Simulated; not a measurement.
# Frequency calculation, with input and output: C2H3Cl2Si

- system: C2H3Cl2Si, multiplicity 2, SMILES [CH]=C[SiH](Cl)Cl
- method: HF/3-21G, UHF

The geometry was optimised with HF/3-21G. Figures and captions count atoms from 1; the log counts them from 0 in places.

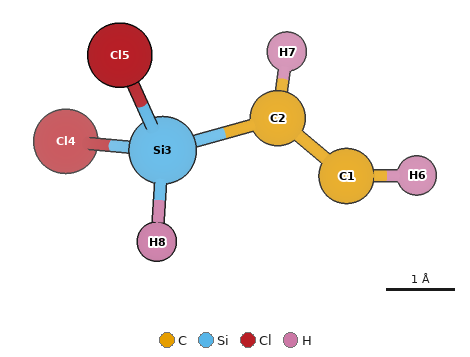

Fig. 1: The input geometry (ball-and-stick view, seen at a tilt; atoms are numbered from 1 in the order of the input). Bond lengths as drawn: Cl–Si 2.17 Å, C–C 1.33 Å, C–H 1.07 to 1.08 Å, C–Si 1.87 Å and H–Si 1.46 Å.

Input:
```yaml
crystal:
  periodic: [false, false, false]
  atoms:
    - symbol: C
      position_ang: [-0.485664, 1.613973, 0.678459]
    - symbol: C
      position_ang: [-0.201300, 0.318286, 0.732323]
    - symbol: Si
      position_ang: [0.299134, -0.610670, -0.808295]
    - symbol: Cl
      position_ang: [-1.083202, -2.242119, -1.153385]
    - symbol: Cl
      position_ang: [2.262179, -1.481289, -0.525398]
    - symbol: H
      position_ang: [-0.787371, 2.363812, 1.377896]
    - symbol: H
      position_ang: [-0.252999, -0.224810, 1.665099]
    - symbol: H
      position_ang: [0.341422, 0.205718, -2.022600]
basis:
  gaussian:
    orbitals: 3-21G.json
phonons:
  temperatures: {t_min: 298.15, t_max: 298.15, t_step: 1}
magnetization:
  spin_polarized: true
  initial_magnetization: 1
hamiltonian:
  xc: hf
```

Run on 1 thread of Arm Neoverse V1, 24 GiB of memory available, shared host.

Run as:
```bash
dft run run.yaml --threads 1 --pin off --max-ram 3480MiB --events-out events.jsonl --progress --plain --runs-dir runs
```

The program's output:
```
Functional definition: HF
  name "HF"
  exchange = exact_x
  correlation = 0
819 factors; integrals over basis functions are off by at most 5.8e-4 eV
mean field evaluation 1: about -34802.3978 eV, gradient 1.6e1 eV
mean field evaluation 2: about -34802.5862 eV, gradient 1.6e1 eV
mean field evaluation 4: about -34804.8302 eV, gradient 2.1e0 eV
mean field evaluation 8: about -34804.9980 eV, gradient 7.0e-1 eV
mean field evaluation 16: about -34805.0810 eV, gradient 3.3e-5 eV
mean field -34805.08104616 eV, -1279.0631367150 hartree, gradient 3.3e-5 eV, S^2 1.002394; 0 other end points of the search recorded, 0 dependent functions left out
the calculation of the forces begins
reference -34805.08104616 eV, -1279.0631367150 hartree; 32, 31 occupied and 31, 32 virtual orbitals, 819 factors
these checks for a lower state are left out or cut short: stability, starts, cluster_reference, orbital_swaps, neighbouring_geometries, increment
819 factors; integrals over basis functions are off by at most 5.8e-4 eV
mean field -34805.08101140 eV, -1279.0631354376 hartree, gradient 8.4e-6 eV, S^2 1.001368; 0 other end points of the search recorded, 0 dependent functions left out
[... from here on the field's lines of each further geometry are left out, up to the last ...]
the calculation of the forces begins
reference -34805.08099857 eV, -1279.0631349662 hartree; 32, 31 occupied and 31, 32 virtual orbitals, 819 factors
these checks for a lower state are left out or cut short: stability, starts, cluster_reference, orbital_swaps, neighbouring_geometries, increment
819 factors; integrals over basis functions are off by at most 5.8e-4 eV
mean field evaluation 448: about -34805.0810 eV, gradient 8.4e-6 eV
mean field -34805.08099908 eV, -1279.0631349849 hartree, gradient 8.4e-6 eV, S^2 1.002391; 0 other end points of the search recorded, 0 dependent functions left out
the calculation of the forces begins
reference -34805.08099908 eV, -1279.0631349849 hartree; 32, 31 occupied and 31, 32 virtual orbitals, 819 factors
Total energy: -34805.08104616 eV, -1279.0631367150 hartree
Atom 0 at    -0.485664     1.613973     0.678459 Å, force    -0.000061     0.000529     0.000164 eV/Å
Atom 1 at    -0.201300     0.318286     0.732323 Å, force     0.000036    -0.000051    -0.000481 eV/Å
Atom 2 at     0.299134    -0.610670    -0.808295 Å, force     0.000174    -0.000540    -0.000335 eV/Å
Atom 3 at    -1.083202    -2.242119    -1.153385 Å, force    -0.000016     0.000084     0.000027 eV/Å
Atom 4 at     2.262179    -1.481289    -0.525398 Å, force     0.000058    -0.000006    -0.000001 eV/Å
Atom 5 at    -0.787371     2.363812     1.377896 Å, force    -0.000086     0.000023     0.000016 eV/Å
Atom 6 at    -0.252999    -0.224810     1.665099 Å, force    -0.000066    -0.000172     0.000664 eV/Å
Atom 7 at     0.341422     0.205718    -2.022600 Å, force    -0.000040     0.000133    -0.000054 eV/Å
Dipole moment:    -0.252160     0.858893     0.302762 e Å
Vibrations: 57.98 169.19 181.15 189.39 333.74 488.08 504.28 659.10 743.46 824.51 845.70 971.99 988.33 1325.13 1514.09 2408.36 3256.05 3411.24 cm⁻¹, zero-point energy 1.169900 eV
```

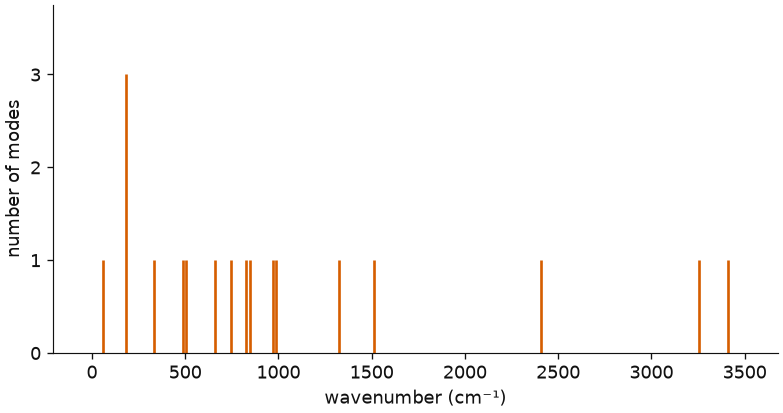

Fig. 2: Harmonic vibrational wavenumbers from the force constants; neighbouring modes closer than 15 cm⁻¹ are counted in one stick. 18 modes from 58 to 3411 cm⁻¹, none imaginary.

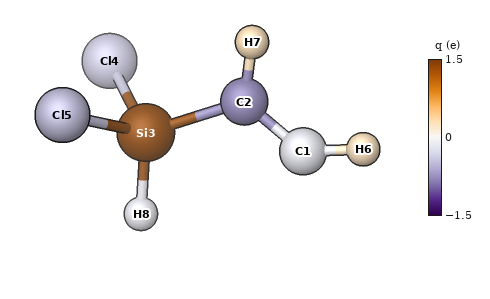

Fig. 3: Mulliken charges, as the colour of each atom (ball-and-stick view, seen at a tilt; atoms are numbered from 1 in the order of the input; Mulliken charges depend strongly on the basis). By element: C −0.79 to −0.13, Si +1.41, Cl −0.45 and H −0.14 to +0.29 e.

Key numbers:

| quantity | value |
| --- | --- |
| outcome | converged |
| total energy | −1279.063137 hartree |
| basis functions | 63 |
| largest force | 0.001 eV/Å |
| ⟨S²⟩ | 1.002 |
| zero-point energy | 0.042993 hartree |
| dipole moment | 4.54 D |
| wavenumbers, lowest and highest | 58 and 3411 cm⁻¹ |
| wall time | 60 s |
| peak memory | 0.17 GiB |

Notes:

⟨S²⟩ is 1.00 against 0.75 for a pure state: the solution is spin-contaminated.
